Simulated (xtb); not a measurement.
# C$_{3}$H$_{9}$ClGaN: frequency calculation (part 1 of 2)

System: C$_{3}$H$_{9}$ClGaN.
Method: GFN2-xTB (xtb 6.7.1 later snapshot).

The geometry was optimised with GFN2-xTB.

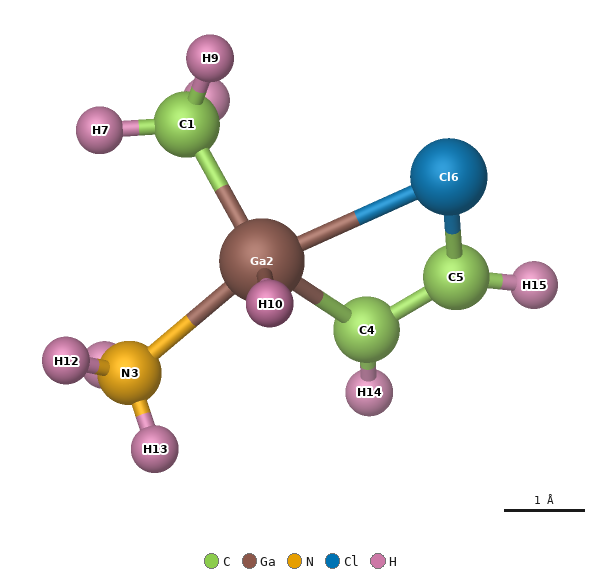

*The structure as given in the input (ball-and-stick view, seen at a tilt; atoms are numbered from 1 in the order of the input). Sticks mark near contacts.*

Input file (coord):
```
$coord
     -1.940314092982     -0.461282147021      3.185586917327  c
      0.584737954743      0.738070332495      0.590766181081  ga
      2.751460134716     -2.857152516867      0.204695133819  n
     -0.357725155392      0.931502698612     -3.126476284148  c
     -1.561216135121      3.114174167077     -3.329791917897  c
     -1.837531889064      4.813793843565     -0.525173787295  cl
     -1.259804818243     -2.049993797255      4.320688708606  h
     -3.695642895624     -1.076312411542      2.276194014373  h
     -2.462199756820      1.035513224511      4.514007691155  h
      3.017949312811      2.230443744896      1.289379032093  h
      1.612163151441     -4.321728057974     -0.297858631764  h
      3.631807947135     -3.316715013114      1.849304882820  h
      4.095679018946     -2.648772417104     -1.153904566219  h
     -0.167410837381     -0.166163618138     -4.853081249696  h
     -2.411951939166      4.034640865121     -4.944373918777  h
$end
```

File xcontrol:
```
$hess
   step=0.005
$end
```

Hardware: 1 thread of Arm Neoverse V1, 24 GiB of memory available, shared host.

Run as:
```bash
xtb -c 0 --hess --input xcontrol -- coord > coord.out 2> xtb.err
```

Log:
```
* xtb version 6.7.1
   ID    Z sym.   atoms
    1    6 c      1, 4, 5
    2   31 ga     2
    3    7 n      3
    4   17 cl     6
    5    1 h      7-15

           -------------------------------------------------
          |                Calculation Setup                |
           -------------------------------------------------

          program call               : xtb -c 0 --hess --input xcontrol -- coord
          coordinate file            : coord
          omp threads                :                     1

           -------------------------------------------------
          |                 G F N 2 - x T B                 |
           -------------------------------------------------

      * Hamiltonian:
        H0-scaling (s, p, d)           1.850000    2.230000    2.230000
        zeta-weighting                 0.500000
      * Dispersion:
        s8                             2.700000
        a1                             0.520000
        a2                             5.000000
        s9                             5.000000
      * Repulsion:
        kExp                           1.500000    1.000000
        rExp                           1.000000
      * Coulomb:
        alpha                          2.000000
        third order                    shell-resolved
        anisotropic                    true
        a3                             3.000000
        a5                             4.000000
        cn-shift                       1.200000
        cn-exp                         4.000000
        max-rad                        5.000000

          ...................................................
          :                      SETUP                      :
          :.................................................:
          :  # basis functions                  45          :
          :  # atomic orbitals                  43          :
          :  # shells                           23          :
          :  # electrons                        36          :
          :  max. iterations                   250          :
          :  Hamiltonian                  GFN2-xTB          :
          :  restarted?                      false          :
          :  GBSA solvation                  false          :
          :  PC potential                    false          :
          :  electronic temp.          300.0000000     K    :
          :  accuracy                    1.0000000          :
          :  -> integral cutoff          0.2500000E+02      :
          :  -> integral neglect         0.1000000E-07      :
          :  -> SCF convergence          0.1000000E-05 Eh   :
          :  -> wf. convergence          0.1000000E-03 e    :
          :  Broyden damping             0.4000000          :
          :  net charge                          0          :
          :  unpaired electrons                  0          :
          ...................................................

 iter      E             dE          RMSdq      gap      omega  full diag
   1    -19.7267066 -0.197267E+02  0.519E+00    4.82       0.0  T
   2    -19.8172492 -0.905427E-01  0.419E+00    4.16       1.0  T
   3    -19.8430297 -0.257805E-01  0.283E+00    4.39       1.0  T
   4    -19.8209813  0.220484E-01  0.234E+00    4.17       1.0  T
   5    -19.8468566 -0.258753E-01  0.584E-01    4.23       1.0  T
   6    -19.8470244 -0.167778E-03  0.226E-01    4.29       1.0  T
   7    -19.8471113 -0.869290E-04  0.113E-01    4.29       1.0  T
   8    -19.8471339 -0.226080E-04  0.766E-02    4.30       1.0  T
   9    -19.8471491 -0.151496E-04  0.576E-02    4.30       1.0  T
  10    -19.8471658 -0.166576E-04  0.243E-02    4.30       1.1  T
  11    -19.8471666 -0.833835E-06  0.523E-03    4.30       4.9  T
  12    -19.8471667 -0.942233E-07  0.257E-03    4.30      10.0  T
  13    -19.8471667 -0.465133E-07  0.706E-04    4.30      36.6  T
  14    -19.8471667 -0.166706E-08  0.428E-04    4.30      60.3  T

   *** convergence criteria satisfied after 14 iterations ***

         #    Occupation            Energy/Eh            Energy/eV
      -------------------------------------------------------------
         1        2.0000           -1.0628109             -28.9206
       ...           ...                  ...                  ...
        12        2.0000           -0.4555744             -12.3968
        13        2.0000           -0.4477691             -12.1844
        14        2.0000           -0.4451684             -12.1137
        15        2.0000           -0.4166220             -11.3369
        16        2.0000           -0.3905765             -10.6281
        17        2.0000           -0.3800621             -10.3420
        18        2.0000           -0.3726414             -10.1401 (HOMO)
        19                         -0.2145381              -5.8379 (LUMO)
        20                         -0.1488287              -4.0498
        21                         -0.0864411              -2.3522
        22                         -0.0366189              -0.9964
        23                         -0.0133421              -0.3631
       ...                                ...                  ...
        43                          1.5366953              41.8156
      -------------------------------------------------------------
                  HL-Gap            0.1581033 Eh            4.3022 eV
             Fermi-level           -0.2935898 Eh           -7.9890 eV

 SCC (total)                   0 d,  0 h,  0 min,  0.010 sec
 SCC setup                      ...        0 min,  0.000 sec (  0.868%)
 Dispersion                     ...        0 min,  0.000 sec (  0.635%)
 classical contributions        ...        0 min,  0.000 sec (  0.126%)
 integral evaluation            ...        0 min,  0.001 sec ( 12.242%)
 iterations                     ...        0 min,  0.006 sec ( 60.269%)
 molecular gradient             ...        0 min,  0.002 sec ( 24.837%)
 printout                       ...        0 min,  0.000 sec (  0.764%)

         :::::::::::::::::::::::::::::::::::::::::::::::::::::
         ::                     SUMMARY                     ::
         :::::::::::::::::::::::::::::::::::::::::::::::::::::
         :: total energy             -19.638275154950 Eh    ::
         :: gradient norm              0.000042676826 Eh/a0 ::
         :: HOMO-LUMO gap              4.302208917212 eV    ::
         ::.................................................::
         :: SCC energy               -19.847113874145 Eh    ::
         :: -> isotropic ES            0.026723721416 Eh    ::
         :: -> anisotropic ES          0.004191407261 Eh    ::
         :: -> anisotropic XC          0.007682103058 Eh    ::
         :: -> dispersion             -0.010570758727 Eh    ::
         :: repulsion energy           0.208838719195 Eh    ::
         :: add. restraining           0.000000000000 Eh    ::
         :: total charge              -0.000000000000 e     ::
         :::::::::::::::::::::::::::::::::::::::::::::::::::::

           -------------------------------------------------
          |                Numerical Hessian                |
           -------------------------------------------------
step length          :   0.00500
SCC accuracy         :   0.30000
Hessian scale factor :   1.00000
frozen atoms in %    :   0.00000    0
RMS gradient         :   0.00004
estimated CPU  time      0.01 min

writing file <hessian>, containing the non-mass-weighted Hessian matrix in atomic units (Eₕ/Bohr²).

 projected vibrational frequencies (cm⁻¹)
eigval :       -0.00    -0.00     0.00     0.00     0.00     0.00
eigval :       59.52    87.15   102.18   110.46   126.29   145.59
eigval :      175.01   261.08   271.68   362.06   368.73   381.15
eigval :      517.95   531.94   583.28   636.44   660.79   670.80
eigval :      701.76   717.29   888.57  1080.80  1210.69  1214.36
eigval :     1324.79  1472.18  1477.62  1497.03  1499.70  1591.60
eigval :     1680.10  2918.08  2928.63  2939.38  2976.91  3023.18
eigval :     3370.36  3391.71  3399.32
           -------------------------------------------------
          |                Property Printout                |
           -------------------------------------------------

    * Orbital Energies and Occupations

         #    Occupation            Energy/Eh            Energy/eV
      -------------------------------------------------------------
         1        2.0000           -1.0628097             -28.9205
       ...           ...                  ...                  ...
         6        2.0000           -0.5623291             -15.3018
         7        2.0000           -0.5501493             -14.9703
         8        2.0000           -0.5267265             -14.3330
         9        2.0000           -0.5067381             -13.7890
        10        2.0000           -0.4705279             -12.8037
        11        2.0000           -0.4639242             -12.6240
        12        2.0000           -0.4555733             -12.3968
        13        2.0000           -0.4477680             -12.1844
        14        2.0000           -0.4451678             -12.1136
        15        2.0000           -0.4166203             -11.3368
        16        2.0000           -0.3905734             -10.6280
        17        2.0000           -0.3800615             -10.3420
        18        2.0000           -0.3726396             -10.1400 (HOMO)
        19                         -0.2145351              -5.8378 (LUMO)
        20                         -0.1488215              -4.0496
        21                         -0.0864411              -2.3522
        22                         -0.0366181              -0.9964
        23                         -0.0133415              -0.3630
        24                          0.0111493               0.3034
        25                          0.0130176               0.3542
        26                          0.0211354               0.5751
        27                          0.0276410               0.7522
        28                          0.0617971               1.6816
        29                          0.0625821               1.7029
       ...                                ...                  ...
        43                          1.5366942              41.8156
      -------------------------------------------------------------
                  HL-Gap            0.1581045 Eh            4.3022 eV
             Fermi-level           -0.2935873 Eh           -7.9889 eV

     #   Z          covCN         q      C6AA      α(0)
     1   6          3.629    -0.130    23.463     6.976
     2  31          4.115    -0.204   224.230    33.581
     3   7          3.243    -0.274    27.064     7.727
     4   6          2.854    -0.100    30.524     9.055
     5   6          2.985     0.042    27.057     8.532
     6  17          1.631    -0.020    99.822    15.286
     7   1          0.924     0.025     2.660     2.550
     8   1          0.924     0.039     2.457     2.451
     9   1          0.924     0.039     2.461     2.453
    10   1          0.904    -0.089     5.188     3.563
    11   1          0.860     0.202     1.096     1.640
    12   1          0.860     0.199     1.114     1.653
    13   1          0.860     0.206     1.077     1.626
    14   1          0.925     0.023     2.693     2.566
    15   1          0.925     0.043     2.411     2.428

 Mol. C6AA /au·bohr⁶  :       3423.219189
 Mol. C8AA /au·bohr⁸  :     139189.861601
 Mol. α(0) /au        :        102.088218

Wiberg/Mayer (AO) data.
largest (>0.10) Wiberg bond orders for each atom

 ---------------------------------------------------------------------------
     #   Z sym  total        # sym  WBO       # sym  WBO       # sym  WBO
```
